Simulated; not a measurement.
# Antimonene bilayer (AB) in a perpendicular field

Aim: how the antimonene bilayer (AB) screens a field along its normal, and what the field does to its bands. A positive field points along +c.

Program: an electronic-structure code. Level of theory: plane-wave DFT, PBE-D3(BJ), built-in PAW. Results are calculated unless marked as measured.

### 1. Starting point

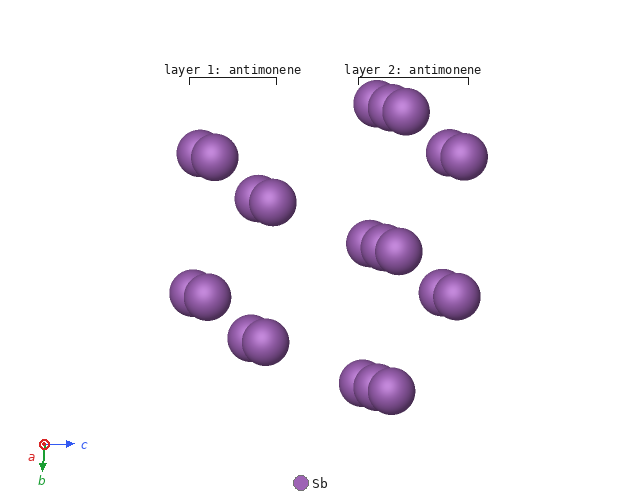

Start, viewed from the side, with the c axis across the page; antimony purple. 2×2×1 cells are drawn. Some periodic images of atoms are drawn too.

The cell holds 4 atoms: 4 Sb. Its edges and angles: a = 4.120 Å, b = 4.120 Å, c = 43.600 Å, α = 90.0°, β = 90.0°, γ = 120.0°. Regions: layer 1: antimonene, 2 atoms (2 Sb); layer 2: antimonene, 2 atoms (2 Sb). Vacuum lies along c.

### 2. Relaxation

The starting cell is a guess, so the in-plane lattice and the atoms are relaxed first, with the slab cut off from its images along the normal.

The input, input.yaml:

```yaml
crystal:
  lattice:
    - [4.12, 0.0, 0.0]
    - [-2.06, 3.5680246636, 0.0]
    - [0.0, 0.0, 43.5999999986]
  atoms:
    - { symbol: Sb, position: [0.6666666667, 0.3333333333, 0.4277522936] }
    - { symbol: Sb, position: [0.3333333333, 0.6666666667, 0.4655963303] }
    - { symbol: Sb, position: [0.0, 0.0, 0.5344036697] }
    - { symbol: Sb, position: [0.6666666667, 0.3333333333, 0.5722477064] }
  periodic: [true, true, false]
kpoints:
  mp_grid: { grid: [12, 12, 1] }
hamiltonian:
  xc: pbe
  dispersion: d3bj
scf:
  occupations: { method: fermi_dirac, width: 0.05 }
  convergence: { dr2_threshold: 1.0e-09 }
relax:
  f_tol: 0.004
  max_steps: 90
  cell: {}
output:
  write_potential: true
  write_density: true
  volumetric_format: npy
```

Started as:

```bash
$ dft run input.yaml --threads 4 --pin off --max-ram 8192MiB --backend cpu --events-out ev --progress --plain --runs-dir out
```

Numbers of over 12 decimals in the logs are rounded to 6 here.

The program printed:

```text
Warning: relax.cell: scf.convergence.dr2_threshold = 1e-9 eV is looser than the 1.50551394521e-10 eV advised for a relaxation that steers and ends on the stress (1e-10 eV for each atom of the cell: 4, times the square of relax.cell.stress_2d_tol = 0.05 N/m over 16.3 Å (the atoms' height at the walk's start and 5 Å past either face), 3.067e-2 GPa, over a crystal's default 0.05). What an SCF threshold leaves in a stress goes as its square root, and in the free energy as the threshold itself, and one threshold admits the most on a small cell: [figures from the program's tests cut] Set scf.convergence.dr2_threshold to 1.50551394521e-10 eV or tighter. [rest of the remark cut]
Engine: dft, x86_64-unknown-linux-gnu
Pseudopotentials: kind: paw
Pseudopotential: Sb, paw, valence charge 15, recommended cutoff 420 eV (normal), Sb.paw
Functional definition: PBE
  parameter kappa = 0.804
  parameter beta = 0.066725
  exchange = pbe_x(kappa = kappa, mu = beta*pi^2/3)
  correlation = pbe_c(beta = beta)
Crystal: 4 atoms, lattice volume = 640.931 Å³
Basis set: ecut = 420 eV, 12397 PW (Γ), exchange–correlation on 60×60×600 points (8 copies of the dense FFT grid, shifted against one another)
Bands: 36, of which v1, the nominal top of the filled ones, is band 30 counted from 1 (29 counted from 0)
Symmetry: 12 space group operations
Space group: P-3m1 (ITA 164), of the structure as read, at distance tolerance 8.6e-5 Å
k-points: 19 of 144
Non-local potential: Sb, projectors of the file, l = 0: 2, l = 1: 2, l = 2: 2, l = 3: 2
PAW form: soft (Blöchl's): semilocal exchange-correlation on the pseudo side does not see the compensation charge
PAW one-centre angular grid: Sb, 590 points (default); XC on 64 Gauss nodes
Initial density: superposition of atomic densities (neutral atoms: chi_scale 0, normalization atom), corrected by the library's trained network
Initial wavefunctions: pseudopotential atomic-orbital guess
Functional: x = pbe(κ = 0.804, μ = 0.219515), c = pbe(β = 0.066725)
SCF iter   1: F=—  HF=-25938.927112 eV  |F-HF|=—  |Δ(HF+E_count)|=         —  Δρ=6.91e-4  dr2=3.01e-3  ethr=1.77e-3  ⟨swp⟩=15.4  Hψ=4365  notcnv=0
preconditioner: auto → Resta (q_TF=auto, 1.838 Å⁻¹)  ε∞=1.8  [insulator: Δε(μ)=0.423 eV  Ē_g=7.318 eV  σ=0.050 eV  W_gap=0.97  n_scr=66 (ndim 8)  ℏωp=6.6 eV  f_vac=0.759  D(μ)=0.06/eV (n_scr^D=0)  ε∞_Penn≈1.8  vacuum switching on, ρ_ref=3.9e-3 e/Å³]
SCF iter   2: F=—  HF=-25938.923667 eV  |F-HF|=—  |Δ(HF+E_count)|=   3.45e-3  Δρ=3.96e-4  dr2=1.85e-3  ethr=5.01e-6  ⟨swp⟩=4.4  Hψ=2149  notcnv=0  defer=7
SCF iter   3: F=—  HF=-25938.924399 eV  |F-HF|=—  |Δ(HF+E_count)|=   7.32e-4  Δρ=2.67e-4  dr2=3.30e-3  ethr=3.08e-6  ⟨swp⟩=3.3  Hψ=1379  notcnv=0  defer=7
SCF iter   4: F=—  HF=-25938.924308 eV  |F-HF|=—  |Δ(HF+E_count)|=   9.14e-5  Δρ=1.04e-4  dr2=1.49e-4  ethr=3.08e-6  ⟨swp⟩=2.3  Hψ=799  notcnv=0  defer=7
SCF iter   5: F=—  HF=-25938.924374 eV  |F-HF|=—  |Δ(HF+E_count)|=   6.60e-5  Δρ=3.23e-5  dr2=6.13e-6  ethr=2.49e-7  ⟨swp⟩=2.9  Hψ=944  notcnv=0  defer=7
SCF iter   6: F=—  HF=-25938.924390 eV  |F-HF|=—  |Δ(HF+E_count)|=   1.64e-5  Δρ=6.17e-6  dr2=4.38e-7  ethr=1.02e-8  ⟨swp⟩=3.8  Hψ=1492  notcnv=0  defer=7
SCF iter   7: F=—  HF=-25938.924368 eV  |F-HF|=—  |Δ(HF+E_count)|=   2.18e-5  Δρ=1.30e-6  dr2=1.05e-8  ethr=7.30e-10  ⟨swp⟩=3.5  Hψ=1307  notcnv=0  defer=7
SCF iter   8: F=—  HF=-25938.924368 eV  |F-HF|=—  |Δ(HF+E_count)|=   4.17e-8  Δρ=3.88e-7  dr2=1.03e-9  ethr=1.74e-11  ⟨swp⟩=3.0  Hψ=1410  notcnv=0  defer=7
SCF iter   9: F=-25938.924368 eV  HF=-25938.924368 eV  |F-HF|=2.26e-10  |Δ(HF+E_count)|=  1.35e-10  Δρ=8.56e-8  dr2=4.16e-11  ethr=1.67e-12  ⟨swp⟩=11.1  Hψ=4575  notcnv=0
SCF 1 converged in 9 iterations: F = -25938.924368 eV  dr2 = 4.16e-11
  greatest PAW one-centre occupation: 0.996 electrons in one spin orbital (limit 2), on the Sb atom at site 2 (counted from 0), in its partial waves of l = 2
relax step   1: F+E_penalty+E_count = -25938.92436825 eV  Δ(F+E_penalty+E_count) = +0.000e0 eV  max|allowed force component| = 2.557e-1 eV/Å  Δτ_max = 0.0000 Å  P = -0.430 N/m  Ω = 640.931 Å³  fix = [c, alpha, beta]  reactions: c -0.000 N/m  (9 SCF iters, accepted)
Crystal: 4 atoms, lattice volume = 640.989 Å³
Initial density: handed on by an earlier stage of this run
Initial wavefunctions: those handed on with the density
iter 1 solved again at ethr=8.75e-5 eV; its pass at ethr=3.10e-3 eV (dr2=5.25e-2 eV) is discarded
SCF iter   1: F=—  HF=-25938.979609 eV  |F-HF|=—  |Δ(HF+E_count)|=         —  Δρ=3.60e-3  dr2=5.32e-2  ethr=8.75e-5  ⟨swp⟩=2.3  Hψ=4413  notcnv=0
preconditioner: auto → LDOS  [insulator: Δε(μ)=0.220 eV  Ē_g=7.515 eV  σ=0.050 eV  W_gap=0.80  n_scr=66 (ndim 8)  ℏωp=6.6 eV  f_vac=0.768  D(μ)=0.40/eV (n_scr^D=4)  ε∞_Penn≈1.8  β→1.0]
SCF iter   2: F=—  HF=-25938.992182 eV  |F-HF|=—  |Δ(HF+E_count)|=   1.26e-2  Δρ=1.17e-3  dr2=1.05e-1  ethr=8.75e-5  ⟨swp⟩=3.8  Hψ=1400  notcnv=0
SCF iter   3: F=—  HF=-25938.986394 eV  |F-HF|=—  |Δ(HF+E_count)|=   5.79e-3  Δρ=1.07e-3  dr2=6.57e-2  ethr=8.75e-5  ⟨swp⟩=4.7  Hψ=1590  notcnv=0
SCF iter   4: F=—  HF=-25938.980058 eV  |F-HF|=—  |Δ(HF+E_count)|=   6.34e-3  Δρ=3.93e-4  dr2=9.45e-3  ethr=8.75e-5  ⟨swp⟩=2.0  Hψ=850  notcnv=0
SCF iter   5: F=—  HF=-25938.978856 eV  |F-HF|=—  |Δ(HF+E_count)|=   1.20e-3  Δρ=1.06e-4  dr2=6.81e-4  ethr=1.57e-5  ⟨swp⟩=2.2  Hψ=868  notcnv=0
SCF iter   6: F=—  HF=-25938.978771 eV  |F-HF|=—  |Δ(HF+E_count)|=   8.45e-5  Δρ=1.63e-5  dr2=1.34e-5  ethr=1.14e-6  ⟨swp⟩=2.4  Hψ=933  notcnv=0
SCF iter   7: F=—  HF=-25938.978774 eV  |F-HF|=—  |Δ(HF+E_count)|=   2.88e-6  Δρ=2.52e-6  dr2=1.35e-7  ethr=2.23e-8  ⟨swp⟩=3.2  Hψ=1281  notcnv=0
SCF iter   8: F=—  HF=-25938.978753 eV  |F-HF|=—  |Δ(HF+E_count)|=   2.14e-5  Δρ=7.25e-7  dr2=1.14e-8  ethr=2.25e-10  ⟨swp⟩=3.5  Hψ=1429  notcnv=0
SCF iter   9: F=-25938.978753 eV  HF=-25938.978753 eV  |F-HF|=1.35e-9  |Δ(HF+E_count)|=   7.21e-9  Δρ=1.72e-7  dr2=6.60e-10  ethr=1.67e-12  ⟨swp⟩=10.5  Hψ=5755  notcnv=0
SCF 2 converged in 9 iterations: F = -25938.978753 eV  dr2 = 6.60e-10
relax step   2: F+E_penalty+E_count = -25938.97875276 eV  Δ(F+E_penalty+E_count) = -5.438e-2 eV  max|allowed force component| = 3.368e-1 eV/Å  Δτ_max = 0.1922 Å  P = +0.899 N/m  Ω = 640.989 Å³  energy of the carried Pulay correction = -2.168e-6 eV  fix = [c, alpha, beta]  reactions: c +0.000 N/m  (9 SCF iters, accepted)
Crystal: 4 atoms, lattice volume = 644.360 Å³
Basis set: ecut = 420 eV, 12421 PW (Γ), exchange–correlation on 60×60×600 points (8 copies of the dense FFT grid, shifted against one another)
[...]
SCF iter   6: F=—  HF=-25939.022833 eV  |F-HF|=—  |Δ(HF+E_count)|=   2.23e-5  Δρ=1.44e-5  dr2=4.00e-6  ethr=3.39e-7  ⟨swp⟩=2.8  Hψ=914  notcnv=0
SCF iter   7: F=—  HF=-25939.022800 eV  |F-HF|=—  |Δ(HF+E_count)|=   3.25e-5  Δρ=2.67e-6  dr2=5.85e-8  ethr=6.67e-9  ⟨swp⟩=3.2  Hψ=1471  notcnv=0
SCF iter   8: F=—  HF=-25939.022800 eV  |F-HF|=—  |Δ(HF+E_count)|=   1.26e-7  Δρ=1.14e-6  dr2=1.36e-8  ethr=9.75e-11  ⟨swp⟩=3.2  Hψ=1461  notcnv=0
SCF iter   9: F=-25939.022800 eV  HF=-25939.022800 eV  |F-HF|=2.64e-9  |Δ(HF+E_count)|=   3.11e-9  Δρ=2.51e-7  dr2=5.25e-10  ethr=1.67e-12  ⟨swp⟩=11.5  Hψ=6008  notcnv=0
SCF 3 converged in 9 iterations: F = -25939.022800 eV  dr2 = 5.25e-10
relax step   3: F+E_penalty+E_count = -25939.02280045 eV  Δ(F+E_penalty+E_count) = -4.405e-2 eV  max|allowed force component| = 1.859e-1 eV/Å  Δτ_max = 0.1970 Å  P = +1.510 N/m  Ω = 644.360 Å³  energy of the carried Pulay correction = -1.288e-4 eV  fix = [c, alpha, beta]  reactions: c +0.000 N/m  (9 SCF iters, accepted)
[...]
relax step   4: F+E_penalty+E_count = -25939.03539065 eV  Δ(F+E_penalty+E_count) = -1.259e-2 eV  max|allowed force component| = 9.158e-3 eV/Å  Δτ_max = 0.0111 Å  P = +0.768 N/m  Ω = 650.633 Å³  energy of the carried Pulay correction = -3.627e-4 eV  fix = [c, alpha, beta]  reactions: c +0.000 N/m  (7 SCF iters, accepted)
[...]
relax step   5: F+E_penalty+E_count = -25939.04078818 eV  Δ(F+E_penalty+E_count) = -5.398e-3 eV  max|allowed force component| = 8.839e-2 eV/Å  Δτ_max = 0.0423 Å  P = +0.197 N/m  Ω = 663.371 Å³  energy of the carried Pulay correction = -8.307e-4 eV  fix = [c, alpha, beta]  reactions: c +0.000 N/m  (8 SCF iters, accepted)
[...]
relax step   6: F+E_penalty+E_count = -25939.04182818 eV  Δ(F+E_penalty+E_count) = -1.040e-3 eV  max|allowed force component| = 5.765e-3 eV/Å  Δτ_max = 0.0111 Å  P = -0.010 N/m  Ω = 663.960 Å³  energy of the carried Pulay correction = -8.521e-4 eV  fix = [c, alpha, beta]  reactions: c -0.000 N/m  (7 SCF iters, accepted)
[...]
relax step   7: F+E_penalty+E_count = -25939.04183513 eV  Δ(F+E_penalty+E_count) = -6.941e-6 eV  max|allowed force component| = 3.858e-3 eV/Å  Δτ_max = 0.0031 Å  P = -0.006 N/m  Ω = 663.775 Å³  energy of the carried Pulay correction = -8.454e-4 eV  fix = [c, alpha, beta]  reactions: c -0.000 N/m  (6 SCF iters, accepted)
Initial wavefunctions: pseudopotential atomic-orbital guess (no wavefunctions were taken with the density)
iter 1 solved again at ethr=1.42e-6 eV; its pass at ethr=3.10e-3 eV (dr2=8.53e-4 eV) is discarded
SCF iter   1: F=—  HF=-25939.042816 eV  |F-HF|=—  |Δ(HF+E_count)|=         —  Δρ=1.40e-5  dr2=1.93e-7  ethr=1.42e-6  ⟨swp⟩=4.7  Hψ=6684  notcnv=0
eigensolver tolerance schedule: the retry pair's looser diagonalisation over-reported the residual by 4421.02 of it (diagonalisation noise at an unbounded share of the residual, at the tolerance the schedule requests for it); recorded, not acted on — ethr = c·dr2/N_el stays at c = 1.0e-1
preconditioner: auto → LDOS  [insulator: Δε(μ)=0.196 eV  Ē_g=7.582 eV  σ=0.050 eV  W_gap=0.74  n_scr=78 (ndim 8)  ℏωp=6.4 eV  f_vac=0.777  D(μ)=0.51/eV (n_scr^D=4)  ε∞_Penn≈1.7  β→1.0]
SCF iter   2: F=—  HF=-25939.042627 eV  |F-HF|=—  |Δ(HF+E_count)|=   1.89e-4  Δρ=3.75e-6  dr2=7.79e-8  ethr=3.22e-10  ⟨swp⟩=5.2  Hψ=2212  notcnv=0
SCF iter   3: F=—  HF=-25939.042627 eV  |F-HF|=—  |Δ(HF+E_count)|=   8.07e-8  Δρ=7.62e-7  dr2=5.29e-9  ethr=1.30e-10  ⟨swp⟩=2.3  Hψ=1277  notcnv=0
SCF iter   4: F=—  HF=-25939.042627 eV  |F-HF|=—  |Δ(HF+E_count)|=   3.76e-8  Δρ=4.55e-7  dr2=1.45e-8  ethr=1.67e-12  ⟨swp⟩=18.2  Hψ=5827  notcnv=0
SCF iter   5: F=-25939.042627 eV  HF=-25939.042627 eV  |F-HF|=1.49e-10  |Δ(HF+E_count)|=   1.32e-9  Δρ=9.26e-8  dr2=6.31e-11  ethr=1.67e-12  ⟨swp⟩=8.8  Hψ=4444  notcnv=0
SCF 8 converged in 5 iterations: F = -25939.042627 eV  dr2 = 6.31e-11
relax step   8: F+E_penalty+E_count = -25939.04262670 eV  Δ(F+E_penalty+E_count) = -7.916e-4 eV  max|allowed force component| = 3.805e-3 eV/Å  Δτ_max = 0.0000 Å  P = -0.010 N/m  Ω = 663.775 Å³  fix = [c, alpha, beta]  reactions: c -0.000 N/m  stress off target by 1.02e-2 N/m on what of the cell is left free  SCF on the basis re-selected at this cell (its energy is not comparable with the rows above)  (5 SCF iters)
basis re-selected at this cell: Δ(F+E_penalty+E_count) = -7.916e-4 eV, ΔP = -0.004 N/m vs the last step (what re-selecting the basis moved, of the pressure what is left beyond the Pulay correction that the steps carried, after the strain that the cell walked since its last selection, with what the two solves' SCF thresholds leave and, on support functions, any second-order correction that the steps lacked; it is no m [...]
WARN: The output density's exchange-correlation potential varies sharply where the density is thin. Do not read a vacuum level from v_tot or v_xc, or from such a field of the output density. On a cell that repeats whose density bears no net charge and no dipole along the vacuum's axis use v_es (v_loc + v_h of the components); under efield.dipole_correction with no amplitude use v_es + v_field, which holds any externa [...]
SCF converged after 5 iterations
Free energy (F): -25939.042627 eV
Harris-Foulkes:  -25939.042627 eV  (|F-HF|=1.49e-10)
Internal energy: -25939.037955 eV  (E = F + TS)
E sigma→0 (E₀):  -25939.040291 eV
Entropy (-TS):   -0.004672 eV (-1.168 meV/atom)
Fermi energy:    -3.911568 eV
--- Per-component energies (eV) ---
  E_band       = -1521.684076
  E_kinetic    = 826.931602
  E_local      = -186617.502505  (includes V_loc(G=0)·N_el)
  E_nonlocal   = 1448.727727
  E_hartree    = 92590.561013
  E_xc         = -552.798644
  E_vxc        = -383.521212  (∫ρ·V_xc dr)
  E_paw        = -18301.219405  (= ΣΔE_a)
  E_vpaw       = -1977.441677  (= ΣTr[D̂ρ^β])
  E_aug_tail   = -0.000006  (compensation charges beyond the density's cutoff)
  E_ewald      = 84667.613699
  E_disp       = -1.351435  (pairwise vdW)
  E_smearing   = -0.004672  (= −TS)
  E_closure    = 0.000000  (closes the sum)
  Σ components = -25939.042627   (vs F -25939.042627, Δ=0.00e0)
--- Forces (eV/Å), atoms counted from 1 ---
  atom   1  Sb    -0.00000000     0.00000000     0.00008830
  atom   2  Sb     0.00000000     0.00000000     0.00380458
  atom   3  Sb     0.00000000    -0.00000000    -0.00380458
  atom   4  Sb     0.00000000    -0.00000000    -0.00008830
  max |Σ_I F_I| component: 1.16e-18 eV/Å
--- 2D stress c σ (N/m, compression-positive) ---
       -0.010185       0.000000       0.000000
        0.000000      -0.010185       0.000000
        0.000000       0.000000       0.000000
  P = ½ c Tr σ = -0.0102 N/m
--- Band table (eV; the first three rows and the last of 19) ---
  k-point 0: bands = [... 26 lower, -5.3822, -5.0779, -5.0779, -4.3110, -3.7578, -2.9057, -2.9057, -2.0219, ... 2 higher]
  k-point 1: bands = [... 26 lower, -5.6193, -5.5543, -5.1429, -3.9940, -3.4559, -2.8617, -2.7580, -2.0461, ... 2 higher]
  k-point 2: bands = [... 26 lower, -6.0570, -5.6339, -5.3980, -4.6200, -3.1921, -2.4922, -2.4801, -1.7980, ... 2 higher]
  k-point 18: bands = [... 26 lower, -7.4250, -6.6507, -6.6507, -6.0734, -2.9168, -2.9168, -2.2244, -0.4466, ... 2 higher]
  the weakly bound empty levels are not read free of the cell's end (no_gap_told)
--- Relaxed structure (7 steps of the walk, 7 accepted, 1 SCFs on fresh bases) ---
  F+E_penalty+E_count = -25939.04262670 eV   max|allowed force component| = 3.805e-3 eV/Å   (the final SCF, on the basis selected at the relaxed cell)
  cell:  # Å, volume = 663.7750 Å³
    - [4.192778, 0.0, 0.0]
    - [-2.096389, 3.631052, 0.0]
    - [0.0, 0.0, 43.5999999986]
  atoms:
    - { symbol: Sb, position: [0.666667, 0.333333, 0.437077] }
    - { symbol: Sb, position: [0.333333, 0.666667, 0.473405] }
    - { symbol: Sb, position: [2.3129646340972122e-18, 1.3877787809430044e-17, 0.526595] }
    - { symbol: Sb, position: [0.666667, 0.333333, 0.562923] }
```

The job ended after 2.3 min (4 threads of Intel Xeon at 2.50GHz (Skylake/Cascade Lake), shared host; peak memory 1.3 GiB).

The steps of the relaxation:

```csv
step,energy less that of the first step (eV),largest force component (eV/Å),volume (Å³)
1,0.0000,0.2557,640.93
2,-0.0544,0.3368,640.99
3,-0.0984,0.1859,644.36
4,-0.1110,0.0092,650.63
5,-0.1164,0.0884,663.37
6,-0.1175,0.0058,663.96
7,-0.1175,0.0039,663.77
8*,-0.1183,0.0038,663.77
```

Relaxation steps marked * repeat the geometry before them on a plane-wave basis chosen anew for their cell, so energy and pressure can jump there.

Forces are held to the 12 operations that the run works with; a distortion that breaks them can't arise in this run.

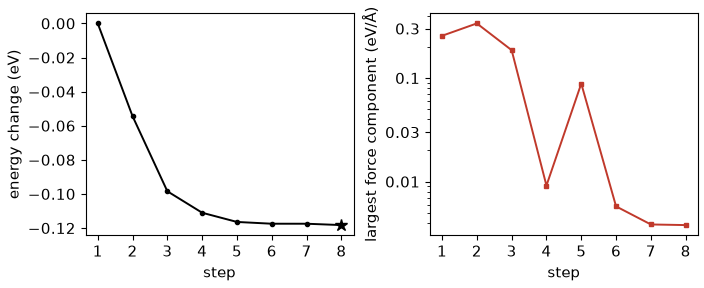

Energy and largest force along the relaxation. Stars mark steps on a basis chosen anew.

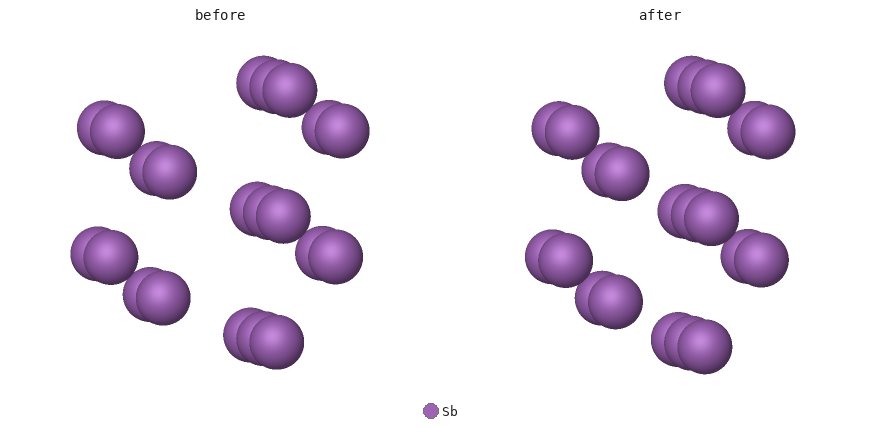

The structure before and after the relaxation, drawn at the same scale.

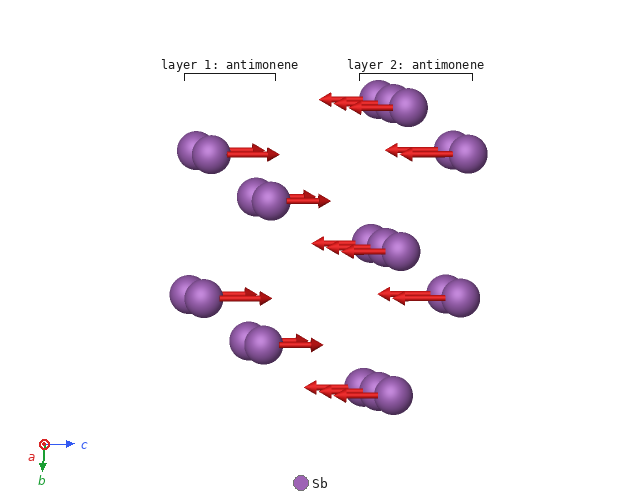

Displacements in the relaxation, exaggerated, measured against the changing cell; the longest in the cell stands for 0.41 Å. 2×2×1 cells are drawn. Some periodic images of atoms are drawn too.

```csv
cell as run,before,after,change
a (Å),4.120,4.193,+1.8 %
b (Å),4.120,4.193,+1.8 %
```

The atoms that moved most (Å, along periodic axes as changes of fractional coordinates times the final cell, across vacuum about the mean position):

| atom | dx | dy | dz | length |
| --- | --- | --- | --- | --- |
| Sb4 | 0.000 | 0.000 | -0.407 | 0.407 |
| Sb1 | 0.000 | 0.000 | 0.407 | 0.407 |
| Sb2 | 0.000 | 0.000 | 0.340 | 0.340 |
| Sb3 | 0.000 | 0.000 | -0.340 | 0.340 |

The relaxed structure:

```xyz
4
Lattice="4.1928 0.0000 0.0000 -2.0964 3.6311 0.0000 0.0000 0.0000 43.6000" Properties=species:S:1:pos:R:3
Sb    2.0964    1.2104   19.0566
Sb    0.0000    2.4207   20.6405
Sb    0.0000    0.0000   22.9595
Sb    2.0964    1.2104   24.5434
```

Numbers from this step:

```yaml
energy_at_zero_smearing: -25939.0403 eV
```

The lattice constant a goes from 4.120 to 4.193 Å.

(Part 1 of 3 ends here.)

[Logs are printed without paths, hosts, clocks, repeated set-up lines and the standing remarks that a program may print on its own settings, such as how far it seeks lower states.]

[Hosts, paths, dates, database ids (printed as entryN), source tags and the programs' standing remarks are cut or masked in the printed files.]

[Maps of the electrostatic potential energy from the program leave out the sawtooth potential of an applied field or a dipole correction, so their vacuum need not be flat; planar profiles and work functions include it.]
